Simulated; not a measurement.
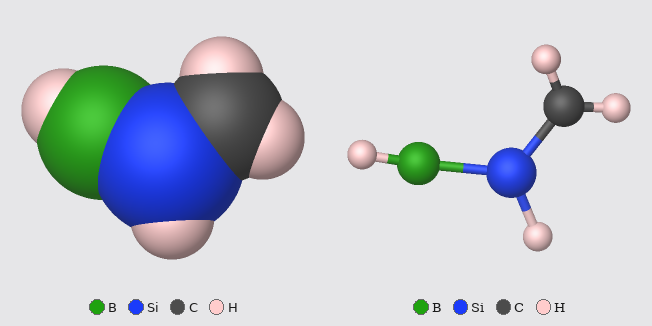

Both panels show the same species.

Charge 0, doublet.

**Count the atoms of each element.**

CH4BSi, 7 atoms: 1 carbon, 4 hydrogen, 1 boron and 1 silicon.

**Count the bonded pairs by element.**

2 C–H, 1 B–Si, 1 C–Si, 1 B–H, 1 Si–H. Sticks follow a distance rule.

**Which point group does it belong to?**

C1.

**How many sets of symmetry-equivalent atoms are there?**

7: 1 B, 1 Si, 1 C, 1 H, 1 H, 1 H, 1 H.

More results for the same structure follow; atom numbers are the same in all pictures, views and colours differ. The geometry was computed by an optimisation with PBE0-D4/def2-TZVP. No frequency run is at hand to confirm it as a minimum.

## Geometry

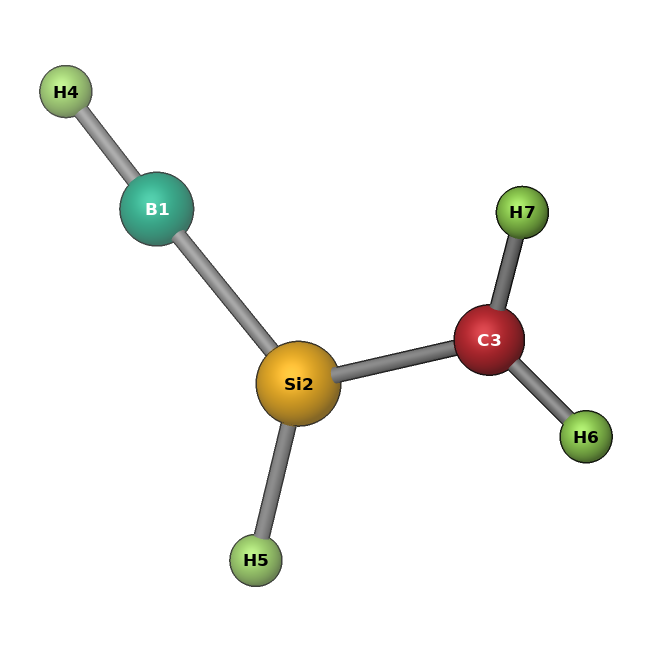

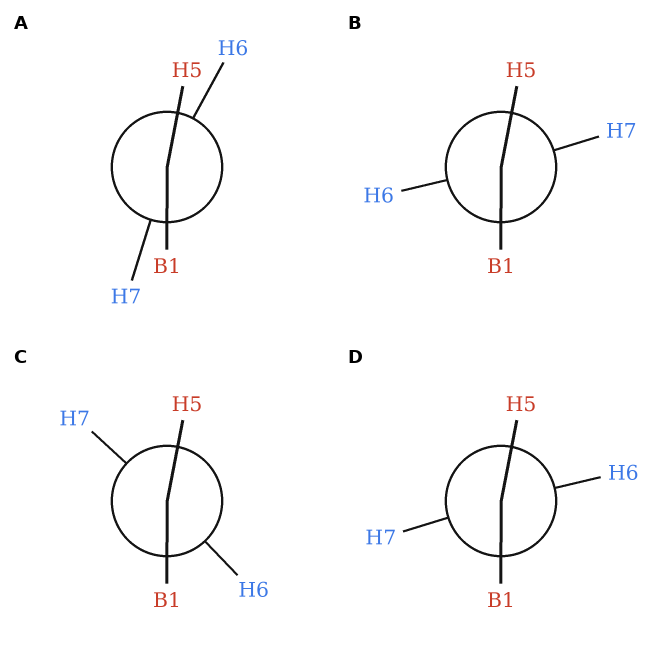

Atoms fade into the background with distance from the viewer. Bonds that would overlap in a projection are set slightly apart. No frequency run is at hand to confirm it as a minimum.

**Which Newman projection shows the view along Si2–C3, with Si2 in front?**

A. The torsion angle B1–Si2–C3–H6 is −163°, antiperiplanar (anti).

## Dipole moment

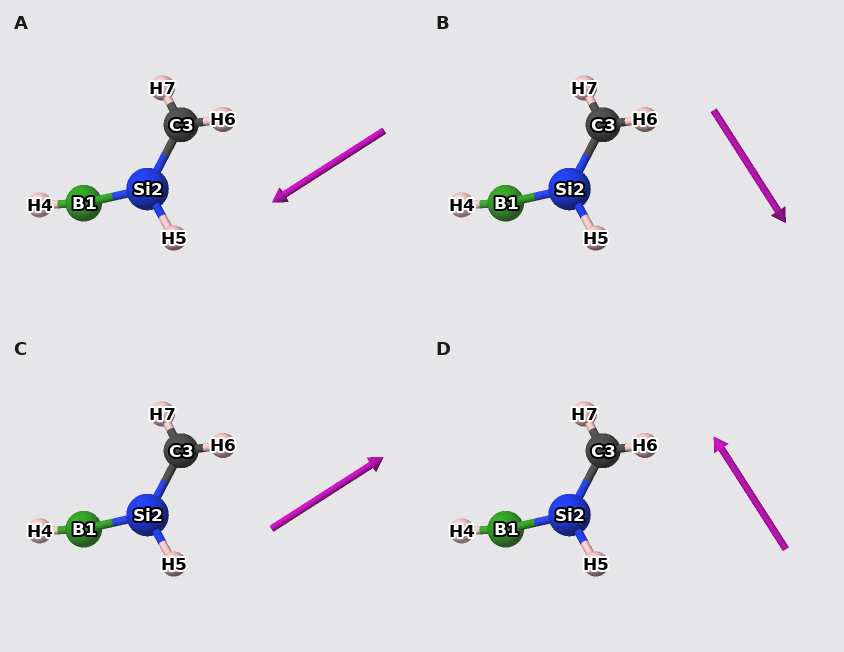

The same molecule four times, each with an arrow. No frequency run is at hand to confirm it as a minimum. Level of theory: UKS PBE0-D4/def2-TZVP.

**Which arrow points along the dipole moment, from the negative to the positive end?**

A. The dipole moment is 0.63 D; it points from the side of H6 to the side of H4 (the outermost atoms at the two ends).

## Electronic properties

No frequency run is at hand to confirm it as a minimum. Method: UKS PBE0-D4/def2-TZVPP.

**What is the dispersion correction?**

−10.4 kJ/mol.

**Estimate the HOMO energy (Kohn–Sham orbital).**

−5.68 eV.

**What is the ⟨S²⟩ of the determinant?**

0.820.

## Charges

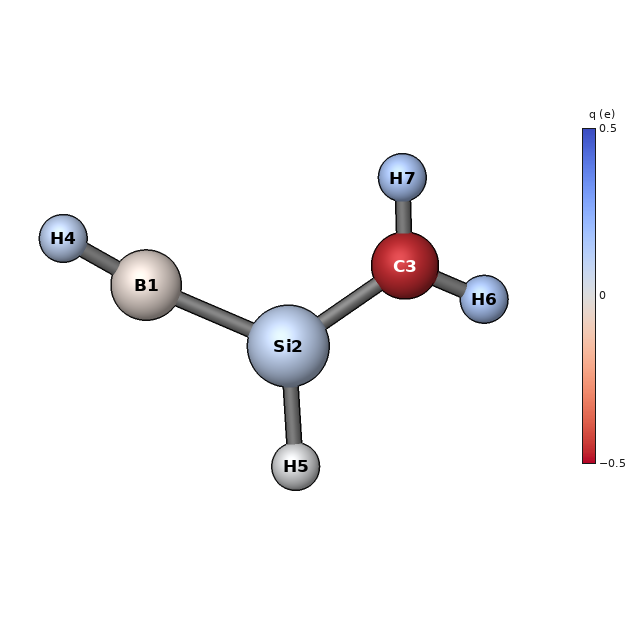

Atoms are coloured by their Mulliken charges. No frequency run is at hand to confirm it as a minimum. Properties computed with UKS PBE0-D4/def2-TZVP.

**Which atom carries the highest charge (most positive or least negative)?**

H6, H7 (0.15 e).

**And the lowest?**

C3 (−0.46 e).

Give the Mulliken charges atom by atom.

```csv
atom,value (e)
B1,−0.03
Si2,0.09
C3,−0.46
H4,0.10
H5,0.01
H6,0.15
H7,0.15
```

Mulliken values depend strongly on the basis set and can even reverse the polarity of a bond.

Wall time of the runs with 7 atoms in the input: PBE0-D4/def2-TZVPP, 5.5 s; PBE0-D4/def2-TZVP, 37 s. They ran on 2 threads of Intel Xeon 6975P-C. Launch command: `dft run in.yaml --threads 2 --pin off --events-out ev --progress --plain --max-ram 4352MiB`. The times give a sense of scale, and aren't a controlled comparison. The hosts were shared, so the times are rough. The program was a development build.
